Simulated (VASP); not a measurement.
**Zr: surface energy and work function by face**

Which face of Zr is cheapest, and which holds its electrons hardest?

Calculated with VASP 6.6.1; r2SCAN; plane waves and PAW (Zr_sv).

## Step 1: Set-up

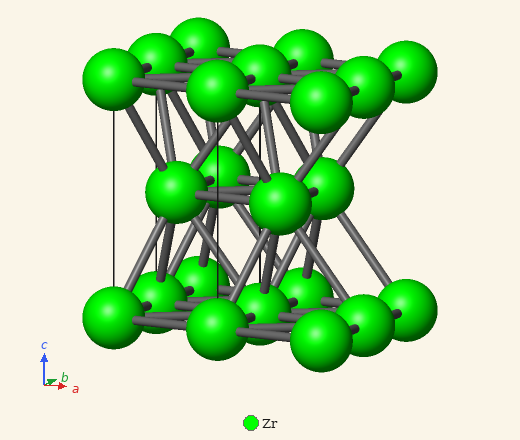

The cell as given, slightly off an axis (zirconium green). 2×2×1 cells are drawn. Some periodic images of atoms are drawn too.

Coordinates:

```xyz
2
Lattice="3.2300 0.0000 0.0000 -1.6150 2.7973 0.0000 0.0000 0.0000 5.1454" Properties=species:S:1:pos:R:3 pbc="T T T"
Zr    0.0000    0.0000    0.0000
Zr    0.0000    1.8648    2.5727
```

## Step 2: The bulk reference, job relaxation, k-mesh 14×14×8

The bulk crystal is relaxed first, so that the slabs are cut at this functional's lattice.

Input file INCAR:

```
SYSTEM = Zr
PREC = Accurate
ENCUT = 420
EDIFF = 1E-06
NELM = 120
ISMEAR = 1
SIGMA = 0.15
LREAL = .FALSE.
ALGO = Normal
METAGGA = R2SCAN
LASPH = .TRUE.
NBANDS = 18
LORBIT = 11
LWAVE = .FALSE.
LCHARG = .FALSE.
KPAR = 4
IBRION = 2
NSW = 30
ISIF = 3
EDIFFG = -0.01
POTIM = 0.4
```

Input file POSCAR:

```
Zr
1.0
    3.2300000000      0.0000000000      0.0000000000
   -1.6150000000      2.7972620542      0.0000000000
    0.0000000000      0.0000000000      5.1453900000
Zr
2
Direct
    0.0000000000      0.0000000000      0.0000000000
    0.3333333333      0.6666666667      0.5000000000
```

Input file KPOINTS:

```
Automatic mesh
0
Gamma
14 14 8
0 0 0
```

PAW data sets: Zr_sv (PBE family, release 64).

Launch:

```sh
$ mpirun -np 4 vasp_std
```

The program printed:

```text
[banner, memory and clock lines left out]
running    4 mpi-ranks, on    1 nodes
 distrk:  each k-point on    1 cores,    4 groups
 distr:  one band on    1 cores,    1 groups

 POSCAR found type information on POSCAR Zr
 POSCAR found :  1 types and       2 ions
|                                                                             |
|               ----> ADVICE to this user running VASP <----                  |
|                                                                             |
|     You enforced a specific xc type in the INCAR file but a different       |
|     [... a line on the potential file left out ...]
|     I HOPE YOU KNOW WHAT YOU ARE DOING!                                     |
|                                                                             |

 LDA part: xc-table for (None), standard interpolation
 POSCAR, INCAR and KPOINTS ok, starting setup
 FFT: planning ... GRIDC
 FFT: planning ... GRID_SOFT
 FFT: planning ... GRID
 WAVECAR not read
 entering main loop
       N       E                     dE             d eps       ncg     rms          rms(c)
DAV:   1     0.157767716076E+03    0.15777E+03   -0.12355E+04  4320   0.117E+03
DAV:   2    -0.442248539880E+02   -0.20199E+03   -0.19888E+03  5164   0.360E+02
DAV:   3    -0.586159868505E+02   -0.14391E+02   -0.14269E+02  8094   0.664E+01
DAV:   4    -0.589223536971E+02   -0.30637E+00   -0.30605E+00  5024   0.104E+01
DAV:   5    -0.589340368580E+02   -0.11683E-01   -0.11677E-01  6574   0.131E+00    0.180E+01
DAV:   6    -0.455535509327E+02    0.13380E+02   -0.13139E+01  5534   0.205E+01    0.432E+00
DAV:   7    -0.454753847100E+02    0.78166E-01   -0.31487E-01  5054   0.462E+00    0.141E+00
DAV:   8    -0.454904393184E+02   -0.15055E-01   -0.15692E-01  7080   0.295E+00    0.893E-01
DAV:   9    -0.455023619646E+02   -0.11923E-01   -0.28610E-02  6328   0.140E+00    0.636E-01
DAV:  10    -0.455003528529E+02    0.20091E-02   -0.75990E-03  4640   0.735E-01    0.554E-02
DAV:  11    -0.455003547725E+02   -0.19196E-05   -0.61595E-04  6632   0.172E-01    0.352E-02
DAV:  12    -0.455003551294E+02   -0.35687E-06   -0.28469E-05  5306   0.464E-02    0.111E-02
DAV:  13    -0.455003559048E+02   -0.77539E-06   -0.97212E-07  3574   0.755E-03
   1 F= -.45500356E+02 E0= -.45501154E+02  d E =-.455004E+02
 curvature:   0.00 expect dE= 0.000E+00 dE for cont linesearch  0.000E+00
 trial: gam= 0.00000 g(F)=  0.207E-47 g(S)=  0.534E-02 ort = 0.000E+00 (trialstep = 0.100E+01)
 search vector abs. value=  0.534E-02
 bond charge predicted
       N       E                     dE             d eps       ncg     rms          rms(c)
DAV:   1    -0.455447833967E+02   -0.44428E-01   -0.19092E+00  4368   0.136E+01    0.198E+00
DAV:   2    -0.455117164379E+02    0.33067E-01   -0.18992E-01  4914   0.363E+00    0.803E-01
DAV:   3    -0.454993374114E+02    0.12379E-01   -0.55694E-02  6334   0.170E+00    0.375E-01
DAV:   4    -0.455004411106E+02   -0.11037E-02   -0.42990E-03  5504   0.254E-01    0.159E-01
DAV:   5    -0.455012341706E+02   -0.79306E-03   -0.28837E-03  6410   0.278E-01    0.674E-02
DAV:   6    -0.455012521998E+02   -0.18029E-04   -0.99036E-05  5132   0.622E-02    0.241E-02
DAV:   7    -0.455012537260E+02   -0.15262E-05   -0.64762E-06  4894   0.212E-02    0.907E-03
DAV:   8    -0.455012546919E+02   -0.96590E-06   -0.93624E-07  2394   0.113E-02
   2 F= -.45501255E+02 E0= -.45502259E+02  d E =-.898787E-03
[...]
3 F= -.45501926E+02 E0= -.45502851E+02  d E =-.156970E-02
[...]
4 F= -.45501926E+02 E0= -.45502853E+02  d E =-.156987E-02
[...]
5 F= -.45501986E+02 E0= -.45502916E+02  d E =-.599008E-04
 trial-energy change:   -0.000060  1 .order   -0.000060   -0.000083   -0.000036
 step:   1.6395(harm=  1.6395)  dis= 0.00000  next Energy=   -45.502000 (dE=-0.738E-04)
 bond charge predicted
       N       E                     dE             d eps       ncg     rms          rms(c)
DAV:   1    -0.455021166764E+02   -0.13158E-03   -0.88501E-03  4332   0.824E-01    0.649E-02
DAV:   2    -0.455020119925E+02    0.10468E-03   -0.28802E-04  4680   0.118E-01    0.319E-02
DAV:   3    -0.455019992538E+02    0.12739E-04   -0.68518E-05  5362   0.654E-02    0.543E-03
DAV:   4    -0.455020009941E+02   -0.17404E-05   -0.13129E-06  3568   0.102E-02    0.356E-03
DAV:   5    -0.455020013955E+02   -0.40138E-06   -0.38345E-07  2378   0.554E-03
   6 F= -.45502001E+02 E0= -.45502935E+02  d E =-.756172E-04
 curvature:  -0.83 expect dE=-0.196E-05 dE for cont linesearch -0.240E-07
 trial: gam=-0.01104 g(F)=  0.135E-46 g(S)=  0.235E-05 ort = 0.162E-05 (trialstep = 0.107E+01)
 search vector abs. value=  0.233E-05
 reached required accuracy - stopping structural energy minimisation
```

Elapsed: 2.3 min, on 4 MPI ranks of Intel Xeon Platinum 8488C (Sapphire Rapids), shared host; peak memory 0.76 GiB; 8.8 min of CPU time.

Lines that name or quote the potential files are left out of all logs, and their timing lines are given in words.

From OUTCAR (step 2):

```text
ion  position               nearest neighbor table
   1  0.000  0.000  0.000-   2 3.18   2 3.18   2 3.18   2 3.18   2 3.18   2 3.18
   2  0.333  0.667  0.500-   1 3.18   1 3.18   1 3.18   1 3.18   1 3.18   1 3.18

  LATTYP: Found a hexagonal cell.
 ALAT       =     3.2300000000
 C/A-ratio  =     1.5930000000

 Subroutine GETGRP returns: Found 24 space group operations
 (whereof 12 operations were pure point group operations)

The static configuration has the point symmetry D_3h.
 The point group associated with its full space group is D_6h.

 Found    120 irreducible k-points:

   k-points           NKPTS =    120   k-points in BZ     NKDIM =    120   number of bands    NBANDS=     18

   dimension x,y,z NGX =    24 NGY =   24 NGZ =   36
   dimension x,y,z NGXF=    48 NGYF=   48 NGZF=   72

   ENCUT  =  420.0 eV  30.87 Ry    5.56 a.u.   5.40  5.40  8.60*2*pi/ulx,y,z

   NELECT =      24.0000    total number of electrons

 k-points in reciprocal lattice and weights: Automatic mesh
   0.00000000  0.00000000  0.00000000       0.001
   0.07142857  0.00000000  0.00000000       0.004
   0.14285714  0.00000000  0.00000000       0.004
   0.21428571  0.00000000  0.00000000       0.004
   0.28571429  0.00000000  0.00000000       0.004
   0.35714286 -0.00000000  0.00000000       0.004
   0.42857143  0.00000000  0.00000000       0.004
   0.50000000  0.00000000  0.00000000       0.002
   0.07142857  0.07142857  0.00000000       0.004
[...]
0.28571429  0.28571429  0.50000000       0.004
   0.35714286  0.28571429  0.50000000       0.004

 average (electrostatic) potential at core
       1 -79.9682       2 -79.9682

 E-fermi :   8.9691

 k-point     1 :       0.0000    0.0000    0.0000
  band No.  band energies     occupation
    ...
      6     -18.4470      2.00000
      7     -18.4418      2.00000
      8     -18.4418      2.00000
      9       2.9470      2.00000
     10       5.7677      2.00000
     11       9.9109     -0.00000
     12       9.9109     -0.00000
     13       9.9686     -0.00000
     14      10.1096     -0.00000
     15      10.6571     -0.00000
    ...

 k-point     2 :       0.0714    0.0000    0.0000
  band No.  band energies     occupation
    ...
      6     -18.4783      2.00000
      7     -18.4540      2.00000
      8     -18.4462      2.00000
      9       3.0950      2.00000
     10       5.8999      2.00000
     11       9.5380     -0.00000
     12       9.6956     -0.00000
     13      10.0469     -0.00000
     14      10.3875     -0.00000
     15      10.5352     -0.00000
    ...

 k-point     3 :       0.1429    0.0000    0.0000
  band No.  band energies     occupation
    ...
      7     -18.4749      2.00000
      8     -18.4593      2.00000
      9       3.5194      2.00000
     10       6.2545      2.00000
     11       9.0008      0.65030
     12       9.0495      0.22145
     13      10.1870     -0.00000
     14      10.4483     -0.00000
     15      10.8032     -0.00000
     16      10.8071     -0.00000
    ...

  Total       -0.0060269     -0.0060269     -0.0070274      0.0000000      0.0000000     -0.0000000
  in kB       -0.2055472     -0.2055472     -0.2396693      0.0000000      0.0000000     -0.0000000
  external PRESSURE =      -0.2169212 kB  Pullay stress =       0.0000000 kB

  energy-cutoff  :      420.00
  volume of cell :       46.98
      direct lattice vectors                 reciprocal lattice vectors
     3.245510901  0.000000000  0.000000000     0.308117899  0.177891952 -0.000000000
    -1.622755450  2.810694888 -0.000000000     0.000000000  0.355783904  0.000000000
     0.000000000  0.000000000  5.149871075    -0.000000000  0.000000000  0.194179618

 POSITION                                       TOTAL-FORCE (eV/Angst)
 -----------------------------------------------------------------------------------
      1.62276      2.81069      0.00000        -0.000000      0.000000      0.000000
     -0.00000      1.87380      2.57494         0.000000      0.000000      0.000000
 -----------------------------------------------------------------------------------
    total drift:                                0.000000     -0.000000     -0.000000

  FREE ENERGIE OF THE ION-ELECTRON SYSTEM (eV)
  ---------------------------------------------------
  free  energy   TOTEN  =       -45.5020013955 eV

  energy  without entropy=      -45.5048015218  energy(sigma->0) =      -45.50293477

 reached required accuracy - stopping structural energy minimisation

 total charge
# of ion       s       p       d       tot
------------------------------------------
    1        2.225   5.969   1.570   9.764
    2        2.225   5.969   1.570   9.764
--------------------------------------------------
tot          4.450  11.938   3.140  19.528

[... 3 further parts left out ...]
```

The PAW data sets were made with PBE, which is usual practice but a small mismatch for other functionals. The run keeps the 24 symmetry operations of its start, so it cannot find a distortion of lower symmetry.

Relaxation path:

| step | energy less that of the first step (eV) | largest force (eV/Å) | pressure (GPa) | volume (Å³) |
| --- | --- | --- | --- | --- |
| 1 | 0.0000 | 0.0000 | 1.03 | 46.49 |
| 2 | -0.0009 | 0.0000 | -0.69 | 47.30 |
| 3 | -0.0016 | 0.0000 | -0.02 | 46.97 |
| 4 | -0.0016 | 0.0000 | -0.02 | 46.98 |
| 5 | -0.0016 | 0.0000 | -0.03 | 46.98 |
| 6 | -0.0016 | 0.0000 | -0.02 | 46.98 |

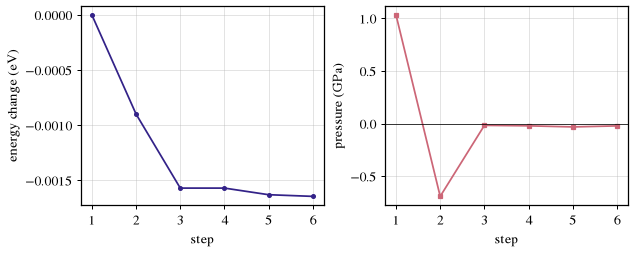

Energy and pressure along the relaxation.

| conventional cell, symmetrised | before | after | change |
| --- | --- | --- | --- |
| a (Å) | 3.230 | 3.246 | +0.5 % |
| b (Å) | 3.230 | 3.246 | +0.5 % |
| c (Å) | 5.145 | 5.150 | +0.1 % |
| volume (Å³/atom) | 23.24 | 23.49 | +1.1 % |

Final coordinates:

```xyz
2
Lattice="3.2455 0.0000 0.0000 -1.6228 2.8107 0.0000 0.0000 0.0000 5.1499" Properties=species:S:1:pos:R:3 pbc="T T T"
Zr    0.0000    0.0000    0.0000
Zr    0.0000    1.8738    2.5749
```

Numbers from this step:

```yaml
electronic_cycles: 42
electrons: 24
free_energy_toten: -45.50 eV
energy_at_zero_smearing: -45.50 eV
fermi_energy: 8.969 eV
metallic: yes
```

The run ended after 6 ionic steps, 0.002 eV below its first step, once forces and stress met EDIFFG = -0.01.

Energy at zero smearing: -45.50293 eV.

## Step 3: The bulk reference, job self-consistent run, k-mesh 16×16×9

Input file INCAR:

```
SYSTEM = Zr
PREC = Normal
ENCUT = 320
EDIFF = 1E-06
NELM = 120
ISMEAR = 1
SIGMA = 0.15
LREAL = .FALSE.
ALGO = Normal
METAGGA = R2SCAN
LASPH = .TRUE.
NBANDS = 18
LORBIT = 11
LWAVE = .FALSE.
LCHARG = .FALSE.
KPAR = 4
```

Input file POSCAR:

```
Zr
1.0
    3.2455109009      0.0000000000      0.0000000000
   -1.6227554504      2.8106948884      0.0000000000
    0.0000000000      0.0000000000      5.1498710746
Zr
2
Direct
    0.0000000000      0.0000000000      0.0000000000
    0.3333333333      0.6666666667      0.5000000000
```

Input file KPOINTS:

```
Automatic mesh
0
Gamma
16 16 9
0 0 0
```

Launch:

```sh
$ mpirun -np 4 vasp_std
```

The program printed:

```text
[banner, memory and clock lines left out]
running    4 mpi-ranks, on    1 nodes
 distrk:  each k-point on    1 cores,    4 groups
 distr:  one band on    1 cores,    1 groups

 POSCAR found type information on POSCAR Zr
 POSCAR found :  1 types and       2 ions
 [... a notice as in an earlier step ...]

 LDA part: xc-table for (None), standard interpolation
 POSCAR, INCAR and KPOINTS ok, starting setup
 FFT: planning ... GRIDC
 FFT: planning ... GRID_SOFT
 FFT: planning ... GRID
 WAVECAR not read
 entering main loop
       N       E                     dE             d eps       ncg     rms          rms(c)
DAV:   1     0.120491349428E+03    0.12049E+03   -0.10770E+04  5432   0.967E+02
DAV:   2    -0.465818122939E+02   -0.16707E+03   -0.16456E+03  6560   0.315E+02
DAV:   3    -0.586741595212E+02   -0.12092E+02   -0.12000E+02  9886   0.573E+01
DAV:   4    -0.589351169277E+02   -0.26096E+00   -0.26061E+00  6562   0.886E+00
DAV:   5    -0.589448690493E+02   -0.97521E-02   -0.97478E-02  7810   0.111E+00    0.178E+01
DAV:   6    -0.455524528865E+02    0.13392E+02   -0.13303E+01  6896   0.199E+01    0.421E+00
DAV:   7    -0.454874861021E+02    0.64967E-01   -0.30345E-01  6308   0.437E+00    0.140E+00
DAV:   8    -0.454997162948E+02   -0.12230E-01   -0.15677E-01  8722   0.294E+00    0.908E-01
DAV:   9    -0.455109776622E+02   -0.11261E-01   -0.27926E-02  7930   0.136E+00    0.649E-01
DAV:  10    -0.455086682221E+02    0.23094E-02   -0.82775E-03  5832   0.753E-01    0.547E-02
DAV:  11    -0.455086929654E+02   -0.24743E-04   -0.59129E-04  8346   0.158E-01    0.344E-02
DAV:  12    -0.455087034315E+02   -0.10466E-04   -0.26484E-05  6858   0.429E-02    0.912E-03
DAV:  13    -0.455087062349E+02   -0.28034E-05   -0.87922E-07  4514   0.672E-03    0.468E-03
DAV:  14    -0.455087092087E+02   -0.29739E-05   -0.71523E-07  3162   0.768E-03    0.607E-04
DAV:  15    -0.455087094709E+02   -0.26216E-06   -0.21547E-07  3026   0.312E-03
   1 F= -.45508709E+02 E0= -.45509637E+02  d E =0.278144E-02
```

Wall time 24 s (4 MPI ranks); peak memory 0.59 GiB.

From OUTCAR (step 3):

```text
  LATTYP: Found a hexagonal cell.
 ALAT       =     3.2455109009
 C/A-ratio  =     1.5867674557

 Found    150 irreducible k-points:

   k-points           NKPTS =    150   k-points in BZ     NKDIM =    150   number of bands    NBANDS=     18

   dimension x,y,z NGX =    14 NGY =   14 NGZ =   24
   dimension x,y,z NGXF=    28 NGYF=   28 NGZF=   48

   ENCUT  =  320.0 eV  23.52 Ry    4.85 a.u.   4.73  4.73  7.51*2*pi/ulx,y,z

   NELECT =      24.0000    total number of electrons

 E-fermi :   8.9523

 k-point     1 :       0.0000    0.0000    0.0000
  band No.  band energies     occupation
    ...
      6     -18.4389      2.00000
      7     -18.4327      2.00000
      8     -18.4327      2.00000
      9       2.9637      2.00000
     10       5.7753      2.00000
     11       9.9143     -0.00000
     12       9.9143     -0.00000
     13       9.9684     -0.00000
     14      10.1125     -0.00000
     15      10.6610     -0.00000
    ...

 k-point     2 :       0.0625    0.0000    0.0000
  band No.  band energies     occupation
    ...
      6     -18.4606      2.00000
      7     -18.4441      2.00000
      8     -18.4360      2.00000
      9       3.0775      2.00000
     10       5.8768      2.00000
     11       9.6029     -0.00000
     12       9.7567     -0.00000
     13      10.0186     -0.00000
     14      10.3526     -0.00000
     15      10.5632     -0.00000
    ...

  Total       -0.1703358     -0.1703358     -0.2038338     -0.0000000     -0.0000000     -0.0000000
  in kB       -5.8092959     -5.8092959     -6.9517417     -0.0000000     -0.0000000     -0.0000000
  external PRESSURE =      -6.1901112 kB  Pullay stress =       0.0000000 kB

  energy-cutoff  :      320.00
  volume of cell :       46.98
      direct lattice vectors                 reciprocal lattice vectors
     3.245510901  0.000000000  0.000000000     0.308117899  0.177891952  0.000000000
    -1.622755450  2.810694888  0.000000000     0.000000000  0.355783904  0.000000000
     0.000000000  0.000000000  5.149871075     0.000000000  0.000000000  0.194179618

 POSITION                                       TOTAL-FORCE (eV/Angst)
 -----------------------------------------------------------------------------------
      0.00000      0.00000      0.00000         0.000000      0.000000      0.000000
     -0.00000      1.87380      2.57494        -0.000000      0.000000      0.000000
 -----------------------------------------------------------------------------------
    total drift:                                0.000001     -0.000000     -0.000000

  FREE ENERGIE OF THE ION-ELECTRON SYSTEM (eV)
  ---------------------------------------------------
  free  energy   TOTEN  =       -45.5087094709 eV

  energy  without entropy=      -45.5114909159  energy(sigma->0) =      -45.50963662

 total charge
# of ion       s       p       d       tot
------------------------------------------
    1        2.223   5.967   1.571   9.761
    2        2.223   5.967   1.571   9.761
--------------------------------------------------
tot          4.446  11.934   3.142  19.523

[... 3 parts as in an earlier step ...]

[... 6 further parts left out ...]
```

Numbers from this step:

- electronic cycles: 15
- free energy (TOTEN): -45.51 eV
- energy at zero smearing: -45.51 eV
- Fermi energy: 8.952 eV

Energy at zero smearing: -45.50964 eV.

The run ends at a pressure of -0.62 GPa.

(Part 1 of 5 ends here.)

[Lines on the potential files, build, host, timing and source positions are cut from VASP's logs without a mark.]

[Logs are printed without paths, hosts, clocks, repeated set-up lines and the standing remarks that a program may print on its own settings, such as how far it seeks lower states.]

[Hosts, paths, dates, database ids (printed as entryN), source tags and the programs' standing remarks are cut or masked in the printed files.]

[Runs that stopped without an error message from VASP are left out.]

[In band tables of VASP the shares of atoms and orbitals are scaled to a sum of 1 inside the atoms' spheres.]
